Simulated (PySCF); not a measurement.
Run report: BH5O3, geometry relaxation (part 3 of 3)

The same run, continued: BH5O3; RKS PBE0-D4/def2-TZVP, density fitting (PySCF 2.14.0). The geometry is a transition state displaced along its imaginary mode. The reaction was set up to form B1–H6 and O2–H5 and to break B1–O2 and H5–H6 (atoms counted from 1 in the order of the input); sticks are drawn by distance alone. The run did not end well.

Geometry of the input (Å):
```
B  -0.2736  -0.1609  0.2034
O  1.2756  0.5077  -0.1775
O  -0.4532  -1.3738  -0.5015
O  -1.1635  0.8779  -0.1568
H  1.1418  0.4332  0.6351
H  0.0705  -0.2029  1.3555
H  1.1123  1.4019  -0.5329
H  0.2808  -1.9821  -0.3673
H  -1.9906  0.4990  -0.4581
```

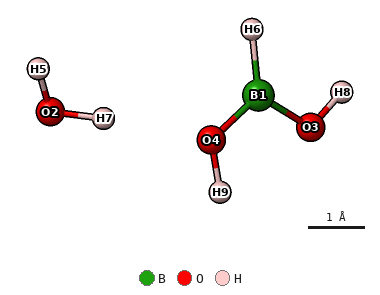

*The geometry at step 74 of the log (ball-and-stick view, seen at a tilt; atoms are numbered from 1 in the order of the input).*

**Trajectory as extended XYZ, continued**
```
9
Properties=species:S:1:pos:R:3:forces:R:3 step=58 energy=-6897.24710
B    -0.8164   -0.5817    0.2630   -0.0067  -0.0288  -0.0267
O     2.2234    1.2878   -0.2016   -0.0506  -0.0023  -0.0463
O    -1.5549   -1.4316   -0.4983    0.0148  -0.1296   0.0971
O    -0.6717    0.7086   -0.1455   -0.0405  -0.0145  -0.0643
H     2.5439    1.1492    0.6907   -0.0015   0.0123   0.0393
H    -0.2843   -0.9139    1.2836   -0.0154   0.0074  -0.0301
H     1.2604    1.2524   -0.1322    0.0537  -0.0052   0.0108
H    -1.5981   -2.3259   -0.1462    0.0056   0.1715  -0.0588
H    -1.1209    0.8819   -0.9820    0.0401  -0.0108   0.0790
9
Properties=species:S:1:pos:R:3:forces:R:3 step=60 energy=-6897.24882
B    -0.8314   -0.6034    0.2558    0.0020  -0.0229   0.0149
O     2.2367    1.3282   -0.1929   -0.0349  -0.0120  -0.0122
O    -1.5901   -1.4358   -0.5033    0.0061   0.0171   0.0135
O    -0.6442    0.6799   -0.1553    0.0196  -0.0144   0.0147
H     2.5802    1.2096    0.6946   -0.0292   0.0154  -0.0008
H    -0.3170   -0.9448    1.2821   -0.0086   0.0005  -0.0229
H     1.2777    1.2449   -0.1093    0.0595   0.0007   0.0144
H    -1.6659   -2.3213   -0.1432    0.0006   0.0152  -0.0042
H    -1.0774    0.8688   -0.9943   -0.0155   0.0010  -0.0176
9
Properties=species:S:1:pos:R:3:forces:R:3 step=62 energy=-6897.24991
B    -0.8474   -0.6229    0.2575    0.0013   0.0304  -0.0371
O     2.2501    1.3627   -0.1949   -0.0414  -0.0193  -0.0217
O    -1.6249   -1.4252   -0.5150    0.0051   0.0216   0.0274
O    -0.6067    0.6543   -0.1492    0.0117  -0.0553   0.0238
H     2.6100    1.2748    0.6890   -0.0057   0.0124   0.0218
H    -0.3598   -0.9850    1.2890   -0.0056   0.0010  -0.0084
H     1.2987    1.2254   -0.0964    0.0451   0.0135   0.0025
H    -1.7435   -2.3058   -0.1544    0.0040   0.0114  -0.0089
H    -1.0194    0.8632   -0.9941   -0.0142  -0.0151   0.0006
9
Properties=species:S:1:pos:R:3:forces:R:3 step=63 energy=-6897.25019
B    -0.8478   -0.6272    0.2537   -0.0117  -0.0492   0.0245
O     2.2507    1.3738   -0.1934   -0.0165  -0.0232   0.0261
O    -1.6313   -1.4221   -0.5202   -0.0098  -0.0140   0.0228
O    -0.5972    0.6468   -0.1501    0.0490  -0.0059   0.0485
H     2.6162    1.2955    0.6901   -0.0125   0.0167  -0.0170
H    -0.3665   -0.9956    1.2865   -0.0047   0.0075  -0.0204
H     1.3021    1.2248   -0.0879    0.0296   0.0143  -0.0080
H    -1.7612   -2.3019   -0.1600    0.0151   0.0443  -0.0191
H    -1.0068    0.8583   -0.9946   -0.0380   0.0103  -0.0574
9
Properties=species:S:1:pos:R:3:forces:R:3 step=65 energy=-6897.25087
B    -0.8538   -0.6397    0.2571   -0.0129  -0.0026  -0.0207
O     2.2608    1.3959   -0.1973    0.0403  -0.0153   0.0300
O    -1.6493   -1.4136   -0.5257   -0.0018   0.0396   0.0036
O    -0.5736    0.6308   -0.1403    0.0240  -0.0096   0.0084
H     2.6339    1.3446    0.6850   -0.0097   0.0166  -0.0231
H    -0.3858   -1.0212    1.2896    0.0038  -0.0084   0.0086
H     1.3191    1.2194   -0.0825   -0.0301   0.0055  -0.0040
H    -1.8011   -2.2908   -0.1712    0.0047  -0.0193   0.0053
H    -0.9744    0.8549   -0.9870   -0.0177  -0.0060  -0.0077
9
Properties=species:S:1:pos:R:3:forces:R:3 step=67 energy=-6897.25174
B    -0.8547   -0.6591    0.2581   -0.0081   0.0023  -0.0162
O     2.2733    1.4216   -0.1940    0.0607  -0.0068   0.0147
O    -1.6677   -1.4066   -0.5316   -0.0136   0.0281  -0.0101
O    -0.5397    0.6050   -0.1333    0.0117  -0.0050   0.0030
H     2.6522    1.4151    0.6871   -0.0170   0.0124  -0.0178
H    -0.4017   -1.0578    1.2899    0.0122  -0.0124   0.0197
H     1.3397    1.2126   -0.0703   -0.0411   0.0004   0.0062
H    -1.8454   -2.2815   -0.1836    0.0047  -0.0209   0.0090
H    -0.9366    0.8417   -0.9785   -0.0090   0.0019  -0.0080
9
Properties=species:S:1:pos:R:3:forces:R:3 step=69 energy=-6897.25280
B    -0.8528   -0.6913    0.2553   -0.0186  -0.0407  -0.0087
O     2.2895    1.4446   -0.1827    0.0525  -0.0021   0.0321
O    -1.6951   -1.4065   -0.5355    0.0056   0.0196   0.0214
O    -0.5009    0.5644   -0.1304   -0.0255  -0.0005  -0.0149
H     2.6656    1.5115    0.6979   -0.0600  -0.0010  -0.0528
H    -0.4073   -1.1128    1.2820    0.0113  -0.0071   0.0029
H     1.3634    1.2046   -0.0522    0.0091   0.0051   0.0215
H    -1.8963   -2.2797   -0.1946    0.0081   0.0094   0.0015
H    -0.9069    0.8162   -0.9674    0.0177   0.0170  -0.0027
9
Properties=species:S:1:pos:R:3:forces:R:3 step=70 energy=-6897.25305
B    -0.8514   -0.6969    0.2539    0.0088  -0.0101   0.0110
O     2.2886    1.4499   -0.1800   -0.0199  -0.0143  -0.0519
O    -1.6952   -1.4152   -0.5301   -0.0352  -0.0317  -0.0031
O    -0.5031    0.5585   -0.1361   -0.0300   0.0228  -0.0461
H     2.6596    1.5218    0.7002   -0.0107   0.0084   0.0433
H    -0.4008   -1.1158    1.2793    0.0148  -0.0025   0.0078
H     1.3609    1.2136   -0.0513    0.0282   0.0038   0.0088
H    -1.8941   -2.2878   -0.1849    0.0131   0.0307  -0.0095
H    -0.9106    0.8105   -0.9732    0.0310  -0.0072   0.0399
9
Properties=species:S:1:pos:R:3:forces:R:3 step=72 energy=-6897.25306
B    -0.8374   -0.7191    0.2675   -0.0461  -0.0883  -0.0487
O     2.3003    1.4109   -0.2048    0.2287   0.1158   0.3825
O    -1.7313   -1.4198   -0.4837    0.1330   0.2336   0.0313
O    -0.4895    0.5343   -0.1311   -0.0384  -0.0250  -0.0053
H     2.6101    1.6246    0.6857   -0.1320  -0.0826  -0.3836
H    -0.3424   -1.1553    1.2672   -0.0162   0.0175  -0.0354
H     1.3684    1.1898   -0.0973   -0.0900  -0.0399   0.0065
H    -1.9140   -2.2926   -0.1405   -0.0435  -0.1549   0.0595
H    -0.9308    0.7908   -0.9483    0.0041   0.0238  -0.0064
9
Properties=species:S:1:pos:R:3:forces:R:3 step=74 energy=-6897.25414
B    -0.8426   -0.7114    0.2569    0.0490   0.0075   0.0447
O     2.2901    1.4261   -0.1864    0.0771   0.0157   0.0222
O    -1.7107   -1.4320   -0.4937   -0.1078  -0.1080  -0.0592
O    -0.5033    0.5398   -0.1511   -0.0057   0.0745  -0.0574
H     2.6271    1.5783    0.6994   -0.0680  -0.0108  -0.0557
H    -0.3614   -1.1251    1.2683    0.0309  -0.0109   0.0491
H     1.3582    1.2006   -0.0766   -0.0115  -0.0106   0.0349
H    -1.8990   -2.3032   -0.1382    0.0175   0.0558  -0.0183
H    -0.9287    0.7889   -0.9798    0.0184  -0.0132   0.0398
9
Properties=species:S:1:pos:R:3:forces:R:3 step=76 energy=-6897.25562
B    -0.8332   -0.7052    0.2636   -0.0120  -0.0243  -0.0241
O     2.2999    1.3809   -0.1957    0.0203   0.0257   0.1619
O    -1.7248   -1.4280   -0.4648    0.0425   0.0383   0.0311
O    -0.5107    0.5492   -0.1537   -0.0126  -0.0127  -0.0028
H     2.5938    1.5888    0.6960   -0.0405  -0.0226  -0.1436
H    -0.3176   -1.1188    1.2614   -0.0074   0.0048  -0.0161
H     1.3593    1.1792   -0.1070    0.0201  -0.0071  -0.0164
H    -1.8894   -2.3024   -0.1084   -0.0098  -0.0066   0.0043
H    -0.9603    0.7937   -0.9701   -0.0006   0.0048   0.0060
9
Properties=species:S:1:pos:R:3:forces:R:3 step=78 energy=-6897.25652
B    -0.8164   -0.7021    0.2611   -0.0065  -0.0023  -0.0047
O     2.3126    1.3598   -0.1742   -0.0377   0.0011   0.0689
O    -1.7224   -1.4328   -0.4404    0.0331  -0.0179   0.0383
O    -0.5079    0.5507   -0.1724   -0.0119  -0.0212   0.0066
H     2.5745    1.6028    0.7168   -0.0211  -0.0084  -0.0592
H    -0.2773   -1.1042    1.2512   -0.0066  -0.0027  -0.0229
H     1.3668    1.1686   -0.1149    0.0554   0.0049  -0.0100
H    -1.8728   -2.3072   -0.0750   -0.0053   0.0411  -0.0132
H    -0.9784    0.7895   -0.9784    0.0004   0.0060  -0.0037
9
Properties=species:S:1:pos:R:3:forces:R:3 step=79 energy=-6897.25704
B    -0.8037   -0.7014    0.2590    0.0044  -0.0086   0.0167
O     2.3195    1.3562   -0.1589   -0.0276  -0.0001   0.0378
O    -1.7199   -1.4337   -0.4261    0.0130  -0.0376   0.0235
O    -0.5014    0.5492   -0.1830   -0.0057   0.0088  -0.0026
H     2.5581    1.6271    0.7302   -0.0265  -0.0083  -0.0423
H    -0.2502   -1.1000    1.2424   -0.0046  -0.0057  -0.0195
H     1.3723    1.1673   -0.1209    0.0507   0.0063   0.0042
H    -1.8652   -2.3068   -0.0557   -0.0063   0.0409  -0.0139
H    -0.9846    0.7864   -0.9819    0.0024   0.0051  -0.0040
9
Properties=species:S:1:pos:R:3:forces:R:3 step=81 energy=-6897.25769
B    -0.7810   -0.6996    0.2409    0.0285  -0.0242   0.0298
O     2.3248    1.3687   -0.1172    0.0918  -0.0406  -0.1756
O    -1.7270   -1.4261   -0.4055   -0.0458   0.0199  -0.0606
O    -0.4836    0.5458   -0.2168    0.0085   0.0307   0.0014
H     2.4952    1.7065    0.7603    0.0011   0.0586   0.1524
H    -0.1954   -1.1023    1.2011    0.0192  -0.0057   0.0264
H     1.3817    1.1724   -0.1384   -0.0905  -0.0187   0.0253
H    -1.8751   -2.2929   -0.0257   -0.0004  -0.0285   0.0229
H    -0.9933    0.7863   -0.9974   -0.0123   0.0091  -0.0224
9
Properties=species:S:1:pos:R:3:forces:R:3 step=83 energy=-6897.25835
B    -0.7793   -0.7045    0.2374   -0.0173  -0.0099  -0.0245
O     2.3329    1.3703   -0.1095    0.0431   0.0055  -0.0121
O    -1.7343   -1.4256   -0.4066    0.0215   0.0014   0.0279
O    -0.4797    0.5407   -0.2223   -0.0009  -0.0021   0.0061
H     2.4963    1.7206    0.7676   -0.0060   0.0076   0.0103
H    -0.1888   -1.1087    1.1952   -0.0007  -0.0081   0.0027
H     1.3888    1.1733   -0.1301   -0.0410  -0.0159   0.0005
H    -1.8830   -2.2922   -0.0237    0.0009   0.0174  -0.0066
H    -0.9931    0.7822   -1.0006    0.0003   0.0046  -0.0049
9
Properties=species:S:1:pos:R:3:forces:R:3 step=85 energy=-6897.25871
B    -0.7690   -0.7058    0.2267    0.0042  -0.0210   0.0063
O     2.3359    1.3699   -0.0894    0.0083   0.0303   0.0605
O    -1.7404   -1.4187   -0.3999   -0.0058   0.0319  -0.0125
O    -0.4683    0.5375   -0.2369   -0.0166   0.0085  -0.0209
H     2.4571    1.7575    0.7808   -0.0245  -0.0323  -0.0750
H    -0.1646   -1.1173    1.1728    0.0007   0.0009   0.0018
H     1.3937    1.1639   -0.1440    0.0181   0.0024   0.0161
H    -1.8935   -2.2822   -0.0140    0.0022  -0.0211   0.0113
H    -0.9955    0.7840   -1.0048    0.0133   0.0007   0.0118
9
Properties=species:S:1:pos:R:3:forces:R:3 step=86 energy=-6897.25883
B    -0.7695   -0.7074    0.2235   -0.0013  -0.0127  -0.0011
O     2.3373    1.3761   -0.0857    0.0121   0.0197   0.0341
O    -1.7434   -1.4165   -0.4036   -0.0048   0.0247  -0.0059
O    -0.4652    0.5354   -0.2395   -0.0101   0.0004  -0.0103
H     2.4565    1.7658    0.7832   -0.0189  -0.0193  -0.0458
H    -0.1665   -1.1212    1.1693    0.0024  -0.0010   0.0042
H     1.3963    1.1661   -0.1402    0.0073  -0.0004   0.0124
H    -1.9003   -2.2795   -0.0177    0.0044  -0.0143   0.0073
H    -0.9918    0.7838   -1.0070    0.0089   0.0034   0.0045
9
Properties=species:S:1:pos:R:3:forces:R:3 step=88 energy=-6897.25910
B    -0.7707   -0.7154    0.2106   -0.0235   0.0122  -0.0234
O     2.3456    1.3889   -0.0694   -0.0175  -0.0005   0.0058
O    -1.7600   -1.4052   -0.4151    0.0045   0.0153   0.0142
O    -0.4508    0.5257   -0.2485   -0.0005  -0.0290   0.0085
H     2.4404    1.7991    0.7922   -0.0061  -0.0034  -0.0112
H    -0.1691   -1.1423    1.1510    0.0050  -0.0057   0.0062
H     1.4095    1.1593   -0.1352    0.0215   0.0044   0.0054
H    -1.9329   -2.2660   -0.0304    0.0131   0.0001  -0.0011
H    -0.9790    0.7852   -1.0110    0.0038   0.0069  -0.0049
9
Properties=species:S:1:pos:R:3:forces:R:3 step=90 energy=-6897.25925
B    -0.7722   -0.7220    0.2042   -0.0036   0.0047   0.0001
O     2.3502    1.3994   -0.0627   -0.0037  -0.0041  -0.0075
O    -1.7688   -1.3977   -0.4237   -0.0146   0.0248  -0.0083
O    -0.4388    0.5172   -0.2493    0.0001  -0.0118  -0.0025
H     2.4327    1.8209    0.7943   -0.0009   0.0050   0.0062
H    -0.1747   -1.1606    1.1423    0.0019   0.0003   0.0007
H     1.4185    1.1549   -0.1314    0.0031  -0.0002   0.0020
H    -1.9529   -2.2571   -0.0422    0.0106  -0.0223   0.0078
H    -0.9647    0.7866   -1.0101    0.0075   0.0038   0.0011
```

**What the run reported**

```json
{"quantity": "outcome", "value": "not converged"}
{"quantity": "total energy", "value": "−6897.2593 eV"}
{"quantity": "largest force (length of the vector) at the end", "value": "0.030 eV/Å"}
{"quantity": "wall time", "value": "12 min (CPU time 44 min)"}
{"quantity": "peak memory", "value": "1.4 GiB"}
```

The run did not converge. Its last values aren't those of a finished run.

Hardware used: 4 threads of Arm Neoverse V1. The host was shared with other jobs.
